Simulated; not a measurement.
# How the conductance of W/GaN/HfC changes with thickness, part 4 of 6

Aim: the conductance of W/GaN/HfC junctions as the barrier thickens. The lower electrode is W bcc(001), the upper one HfC rock salt(001); the barrier is GaN zinc blende(001) (Ga and Ga faces). In the first transport cell, after relaxation, the nearest pair of electrode and barrier is W–Ga at 2.84 Å, at a slant, at the lower face and C–Ga at 2.35 Å, at a slant, at the upper one. All share a net of side 3.17 Å, which strains the lower electrode by +0.0 %, the upper one by -3.6 % and the barrier by -1.5 %, against typed lattice constants near PBE's. The first steps treat the bulk electrodes alone.

PBE DFT, plane waves, PAW files (the session's first sound run).

So far. Step 4 (Relaxation): The largest force component on a free atom ends at 0.023 eV/Å. At one or more of this run's solves the program warned of density in the dipole ramp over its bound, where dipole, forces and levels can be off.

### 5. The open system: T(E)

This step: PBE DFT, plane waves, PAW files; ballistic transmission by layer matching between semi-infinite leads.

System of this step: W/GaN/HfC. The cell holds 44 atoms: 11 W, 5 Ga, 4 N, 12 C and 12 Hf. Cell: a = 3.170 Å, b = 3.170 Å, c = 69.065 Å, α = 90.0°, β = 90.0°, γ = 90.0°. Regions: left electrode, 11 atoms (11 W); barrier, 9 atoms (5 Ga and 4 N); right electrode, 24 atoms (12 C and 12 Hf). Vacuum lies along c.

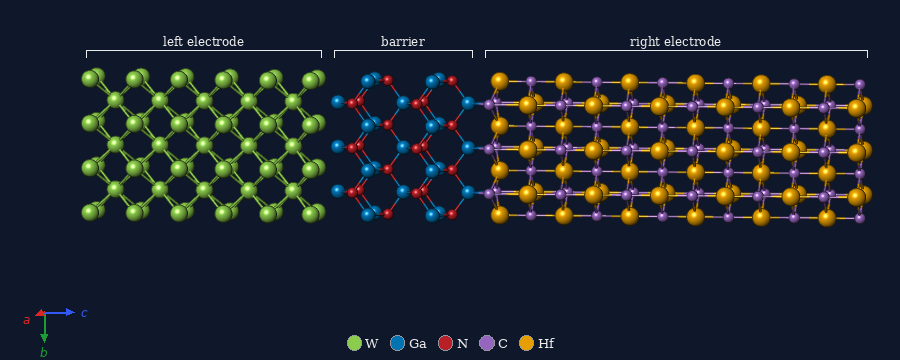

The cell of this step (tungsten green, gallium blue, nitrogen red, carbon purple, hafnium orange). 1×3×1 cells are drawn. Some periodic images of atoms are drawn too.

The relaxed core is set between ideal electrode layers (this cell holds 9 atomic planes between the electrodes; where that differs from the relaxed slab, whole periods were copied in or cut out without a new relaxation), which the solver continues as semi-infinite leads. A wide energy window on a coarse mesh (10×10) shows where the Fermi level lies against the barrier's bands; the projected density of states shows how far the metals' states reach in.

The input, input.yaml:

```yaml
crystal:
  lattice:
    - [3.17, 0.0, 0.0]
    - [0.0, 3.17, 0.0]
    - [0.0, 0.0, 69.0647948404]
  atoms:
    - { symbol: W, position: [0.0, 0.0, 0.1013540982] }
    - { symbol: W, position: [0.5, 0.5, 0.1244771853] }
    - { symbol: W, position: [0.0, 0.0, 0.1476002723] }
    - { symbol: W, position: [0.5, 0.5, 0.1707233594] }
    - { symbol: W, position: [0.0, 0.0, 0.1938464464] }
    - { symbol: W, position: [0.5, 0.5, 0.2169695335] }
    - { symbol: W, position: [0.0, 0.0, 0.2400926206] }
    - { symbol: W, position: [0.5, 0.5, 0.2632157076] }
    - { symbol: W, position: [0.0, 0.0, 0.2863387947] }
    - { symbol: W, position: [0.5, 0.5, 0.3094618817] }
    - { symbol: W, position: [0.0, 0.0, 0.3306828265] }
    - { symbol: Ga, position: [0.5, 0.5, 0.3558320107] }
    - { symbol: "N", position: [0.0, 0.5, 0.3742829334] }
    - { symbol: Ga, position: [0.0, 0.0, 0.3904336091] }
    - { symbol: "N", position: [0.5, 0.0, 0.4077179828] }
    - { symbol: Ga, position: [0.5, 0.5, 0.4238835054] }
    - { symbol: "N", position: [0.0, 0.5, 0.4411743841] }
    - { symbol: Ga, position: [0.0, 0.0, 0.4573482334] }
    - { symbol: "N", position: [0.5, 0.0, 0.4746645171] }
    - { symbol: Ga, position: [0.5, 0.5, 0.4913967616] }
    - { symbol: C, position: [0.0, 0.5, 0.5165663884] }
    - { symbol: Hf, position: [0.5, 0.0, 0.5241455018] }
    - { symbol: C, position: [0.5, 0.0, 0.5567255491] }
    - { symbol: Hf, position: [0.0, 0.5, 0.5567255491] }
    - { symbol: C, position: [0.0, 0.5, 0.5909175844] }
    - { symbol: Hf, position: [0.5, 0.0, 0.5909175844] }
    - { symbol: C, position: [0.5, 0.0, 0.6251096197] }
    - { symbol: Hf, position: [0.0, 0.5, 0.6251096197] }
    - { symbol: C, position: [0.0, 0.5, 0.6593016549] }
    - { symbol: Hf, position: [0.5, 0.0, 0.6593016549] }
    - { symbol: C, position: [0.5, 0.0, 0.6934936902] }
    - { symbol: Hf, position: [0.0, 0.5, 0.6934936902] }
    - { symbol: C, position: [0.0, 0.5, 0.7276857255] }
    - { symbol: Hf, position: [0.5, 0.0, 0.7276857255] }
    - { symbol: C, position: [0.5, 0.0, 0.7618777607] }
    - { symbol: Hf, position: [0.0, 0.5, 0.7618777607] }
    - { symbol: C, position: [0.0, 0.5, 0.796069796] }
    - { symbol: Hf, position: [0.5, 0.0, 0.796069796] }
    - { symbol: C, position: [0.5, 0.0, 0.8302618313] }
    - { symbol: Hf, position: [0.0, 0.5, 0.8302618313] }
    - { symbol: C, position: [0.0, 0.5, 0.8644538665] }
    - { symbol: Hf, position: [0.5, 0.0, 0.8644538665] }
    - { symbol: C, position: [0.5, 0.0, 0.8986459018] }
    - { symbol: Hf, position: [0.0, 0.5, 0.8986459018] }
kpoints:
  mp_grid: { grid: [8, 8, 1] }
scf:
  occupations: { method: fermi_dirac, width: 0.1 }
  max_iter: 150
hamiltonian:
  xc: pbe
output:
  transmission:
    kmesh: [10, 10]
    e_range: [-2.5, 2.5]
    de: 0.1
    leads: [[4, 5], [32, 34]]
  dos: { projected: true, e_range: [-6, 5], de: 0.05 }
  write_potential: true
  write_density: true
  volumetric_format: npy
  elf: true
```

The run is started by

```console
dft run input.yaml --threads 4 --pin off --max-ram 10240MiB --backend cpu --events-out ev --progress --plain --runs-dir out
```

Numbers of over 12 decimals in the logs are rounded to 6 here.

Log:

```text
[...]
Crystal: 44 atoms, lattice volume = 694.025 Å³
Basis set: ecut = 420 eV, 13663 PW (Γ)
Bands: 360, of which v1, the nominal top of the filled ones, is band 300 counted from 1 (299 counted from 0)
Symmetry: 4 space group operations
[...]
k-points: 25 of 64
[...]
SCF iter   1: F=—  HF=-326369.008966 eV  |F-HF|=—  |Δ(HF+E_count)|=         —  Δρ=7.18e-3  dr2=2.13e1  ethr=1.77e-3  ⟨swp⟩=7.0  Hψ=35314  notcnv=0  defer=448
[...]
SCF iter  10: F=-326368.831173 eV  HF=-326368.831173 eV  |F-HF|=7.16e-9  |Δ(HF+E_count)|=   2.35e-8  Δρ=1.11e-6  dr2=2.48e-8  ethr=1.67e-11  ⟨swp⟩=4.2  Hψ=22036  notcnv=0
SCF 1 converged in 10 iterations: F = -326368.831173 eV  dr2 = 2.48e-8
[...]
transmission: 249 of 2484 steps passed
transmission: 497 of 2484 steps passed
[...]
transmission: 2484 of 2484 steps passed
WARN: The input density's exchange-correlation potential varies sharply where the density is thin. Do not read a vacuum level from v_tot or v_xc, or from such a field of the output density. On a cell that repeats whose density bears no net charge and no dipole along the vacuum's axis use v_es (v_loc + v_h of the components); under efield.dipole_correction with no amplitude use v_es + v_field, which holds any external [...]
SCF converged after 10 iterations
Free energy (F): -326368.831173 eV
[...]
Internal energy: -326368.431440 eV  (E = F + TS)
E sigma→0 (E₀):  -326368.631307 eV
Entropy (-TS):   -0.399733 eV (-9.085 meV/atom)
Fermi energy:    15.605236 eV
[...]
--- Band table (eV; the first three rows and the last of 25) ---
  k-point 0: bands = [... 296 lower, 15.6566, 15.6690, 15.7013, 15.7014, 15.7344, 15.7760, 15.7773, 15.7998, ... 56 higher]
  k-point 1: bands = [... 296 lower, 15.5032, 15.5051, 15.5632, 15.6200, 15.6734, 15.8240, 15.8953, 15.9932, ... 56 higher]
  k-point 2: bands = [... 296 lower, 15.2141, 15.3782, 15.4997, 15.6750, 15.8955, 15.9957, 16.2272, 16.2469, ... 56 higher]
  k-point 24: bands = [... 296 lower, 15.4987, 15.7825, 15.7846, 15.8122, 16.0111, 16.2054, 16.2128, 16.5693, ... 56 higher]
--- Transmission ---
  basis      : 89 plane waves across, 69 finite elements along
  points     : 36, standing for a mesh of 10 x 10
  energies   : 51 from -2.500000 to 2.500000 eV about the Fermi level, 0.100000 eV apart; the leads are filled to 0.000000 eV, and channels, transmission and decay are at 0.000000 eV
  crystal 0  : W1, at the sites [4, 5], period 1.5970 Å, over 15.97 Å; its Hamiltonian steps by up to 68.4 meV: too much for a lead, lay more layers or, if its atoms are ordered, name the step of that order
    offset         : up to 0.0000 Å between an atom of the period and one for which it stands
    channels       : 1.260000e0 a spin
    conductance    : none, the energies end too early or step too widely for 300 K: set another output.transmission.e_range or a lower de, or, where they end at an eighth of basis.ecutwfc, a higher one
    slowest decay  : 0.0545 /Å at (0.2000, 0.3000)
  crystal 1  : C1Hf1, at the sites [32, 34], period 2.3615 Å, over 25.98 Å; its Hamiltonian steps by up to 14.0 meV
[...]
channels       : 3.800000e-1 a spin
[...]
slowest decay  : 0.0234 /Å at (0.5000, 0.5000)
  junction   : crystal 0 to crystal 1, 14.88 to 48.38 Å
    transmission   : 3.445631e-4 a spin
[...]
```

Elapsed: 9.4 min, on 4 threads of Arm Neoverse V2, shared host; peak memory 7.2 GiB; 35 min of CPU time.

In the SCF lines HF is the Harris–Foulkes energy and dr2 the Hartree energy of the density residual, in eV; the loop may stop once dr2 is under the threshold and the program's other checks hold. Hψ counts applications of the Hamiltonian.

Numbers from this step:

* free energy: -326368.8312 eV
* Fermi energy: 15.61 eV
* level to which the leads are filled: 0 eV from the Fermi level
* transmission at the Fermi level (a spin, zone mean): 3.45e-4
* channels of the lower lead: 1.26
* channels of the upper lead: 0.38
* potential step in the lower lead: 68.4 meV
* potential step in the upper lead: 14 meV

One spin. Table of transmission, zone mean by energy, zero at the Fermi level:

| energy (eV) | transmission, zone mean |
| --- | --- |
| -2.5000 | 0.0253 |
| -2.4000 | 0.0351 |
| -2.3000 | 0.0328 |
| -2.0000 | 0.00316 |
| -1.8000 | 0.00189 |
| -1.5000 | 0.00215 |
| -1.3000 | 0.00123 |
| -1.1000 | 0.00678 |
| -1.0000 | 6.8e-4 |
| -0.8000 | 1.3e-4 |
| -0.5000 | 3.6e-4 |
| -0.3000 | 8.5e-5 |
| 0.0000 | 3.4e-4 |
| 0.2000 | 4.3e-4 |
| 0.5000 | 0.0116 |
| 0.6000 | 0.0169 |
| 0.7000 | 0.00504 |
| 1.0000 | 3.9e-4 |
| 1.2000 | 9.5e-4 |
| 1.5000 | 0.0103 |
| 1.7000 | 0.0152 |
| 1.9000 | 0.0325 |
| 2.0000 | 0.0137 |
| 2.2000 | 0.00544 |
| 2.5000 | 0.0457 |

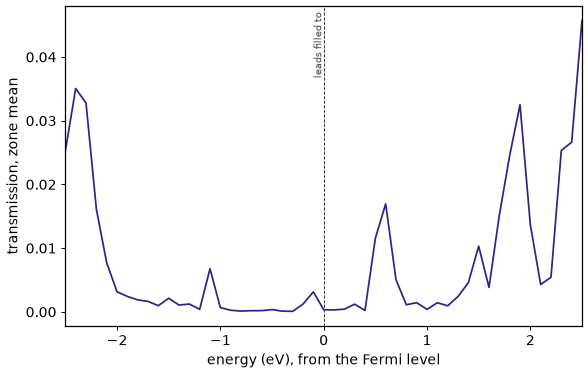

Transmission, zone mean, plotted against energy.

One spin. Open channels, zone mean against energy, zero at the Fermi level:

| energy (eV) | lower lead | upper lead |
| --- | --- | --- |
| -2.50 | 2.19 | 1.87 |
| -2.20 | 2.43 | 1.81 |
| -1.90 | 3.27 | 1.56 |
| -1.60 | 2.59 | 1.24 |
| -1.30 | 1.75 | 1.12 |
| -1.00 | 1.38 | 0.88 |
| -0.70 | 1.38 | 0.6 |
| -0.40 | 0.94 | 0.32 |
| -0.10 | 1.18 | 0.3 |
| 0.00 | 1.26 | 0.38 |
| 0.10 | 1.34 | 0.44 |
| 0.40 | 1.78 | 0.42 |
| 0.70 | 1.84 | 0.46 |
| 1.00 | 2.4 | 0.64 |
| 1.30 | 2.68 | 0.82 |
| 1.60 | 2.68 | 0.92 |
| 1.90 | 2.52 | 1 |
| 2.20 | 1.99 | 1.16 |
| 2.50 | 2.26 | 1.24 |

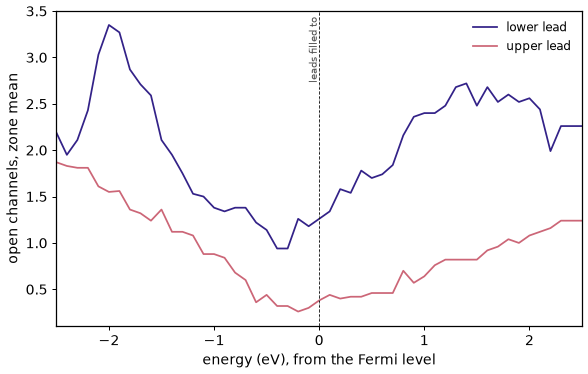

Open channels, zone mean, plotted against energy.

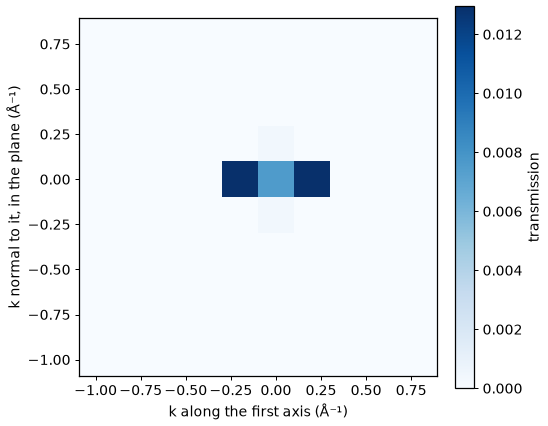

Transmission over k1 and k2. At 0.0000 eV from the Fermi level.

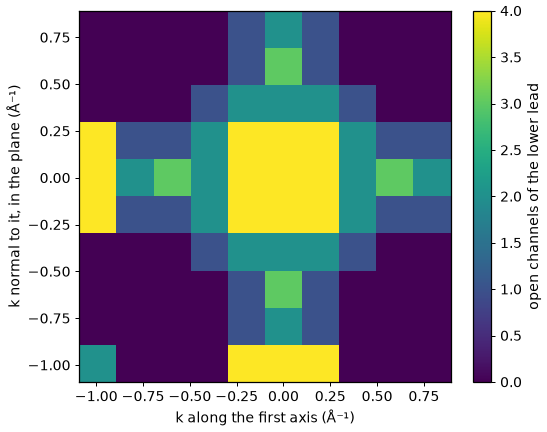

Open channels of the lower lead over k1 and k2. At 0.0000 eV from the Fermi level.

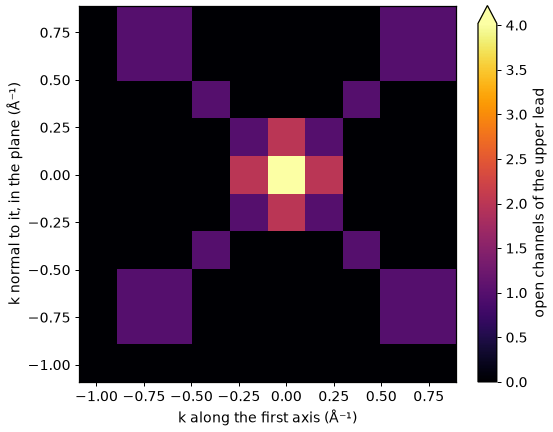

Open channels of the upper lead over k1 and k2. At 0.0000 eV from the Fermi level.

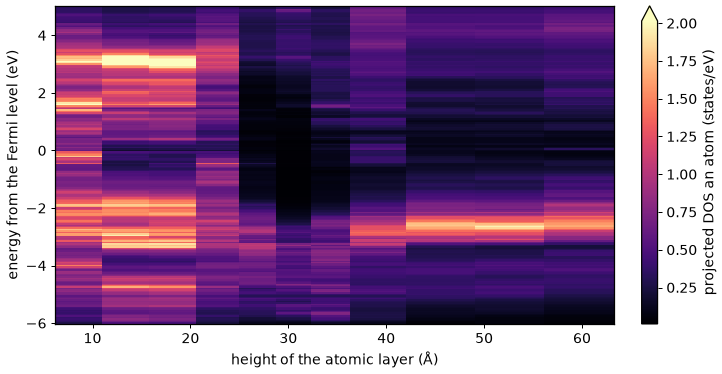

Projected DOS an atom over height of the atomic layer and energy from the Fermi level. Layers: W W W W W W W W W W W Ga N Ga N Ga N Ga N Ga C Hf HfC HfC HfC HfC HfC HfC HfC HfC HfC HfC HfC; projections on atoms miss part of the total, and the computed bands can run out at the top of the range; a column is the mean of 3 neighbouring layers, the last of those left over.

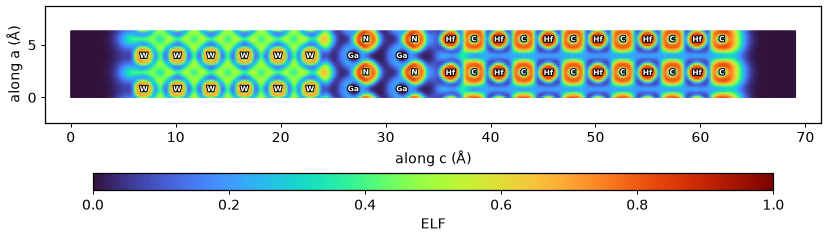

ELF in the ca plane at fractional y = 0.000, with atoms of W and Ga and N and Hf and C within 0.2 Å of it. It is the smooth field of the valence electrons, not physical close to the nuclei. The map starts off the cell's origin, so that atoms lie inside it.

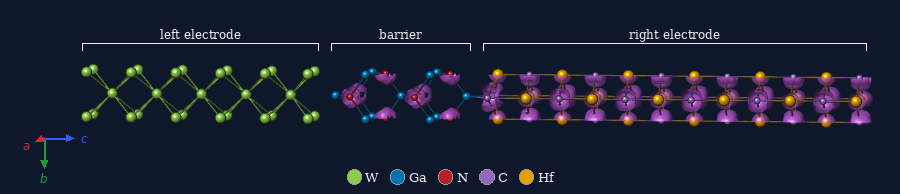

Surface of ELF = 0.78.

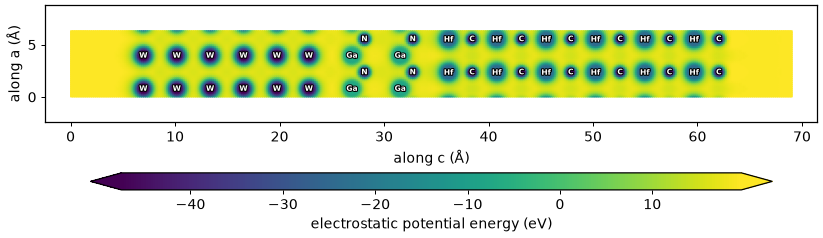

Electrostatic potential energy in the ca plane at fractional y = 0.000, with atoms of W and Ga and N and Hf and C within 0.2 Å of it. With pseudopotentials it is smooth inside the atoms' cores, unlike the true potential. The map starts off the cell's origin, so that atoms lie inside it.

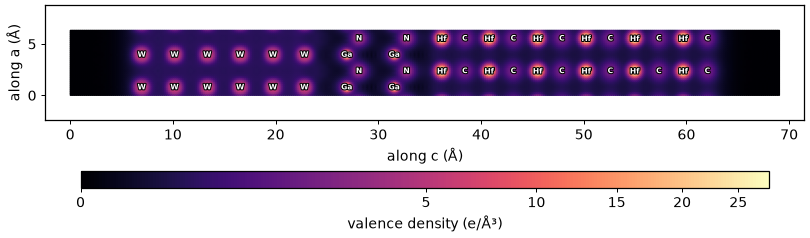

Valence density in the ca plane at fractional y = 0.000, with atoms of W and Ga and N and Hf and C within 0.2 Å of it. It is the smooth field of the valence electrons, not physical close to the nuclei. The map starts off the cell's origin, so that atoms lie inside it. The colour scale is stretched toward low values.

At the Fermi level the transmission is 3.4e-4, as a zone mean for one spin on this coarse mesh. At the Fermi level the layers of this cell's barrier hold from 0.0055 to 0.16 states an eV and atom. In the worse lead the potential repeats within 68 meV, which the program flags as too much for a lead, so G carries that doubt.

[end of part 4 of 6]

[Logs are printed without paths, hosts, clocks, repeated set-up lines and the standing remarks that a program may print on its own settings, such as how far it seeks lower states.]

[Hosts, paths, dates, database ids (printed as entryN), source tags and the programs' standing remarks are cut or masked in the printed files.]
